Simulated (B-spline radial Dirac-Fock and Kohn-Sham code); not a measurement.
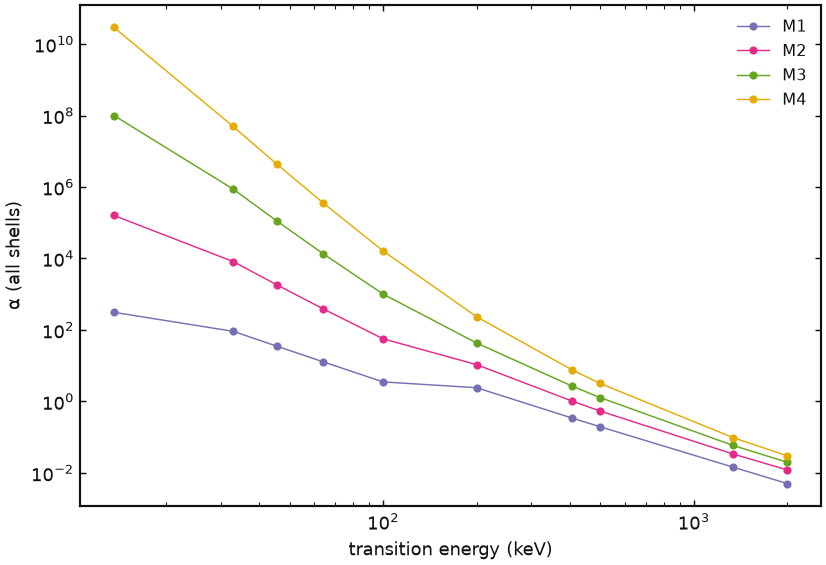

Total internal conversion coefficients against transition energy, at the marked points and joined by straight lines (also across edges). The total sums all shells and leaves out internal pair formation. The figure is for actinium (Z = 89). Level of theory: a Dirac–Hartree–Slater potential of the neutral atom, no hole, surface-current nucleus; calculated with a radial B-spline solver.

Above what energy does an M1 transition emit more photons than conversion electrons?

Answer. Between 200 and 407 keV, where α drops through 1.

How do the multipoles rank at 45.6 keV?

Answer. M4 (4.27 × 10⁶), M3 (110000), M2 (1810), M1 (34.9).
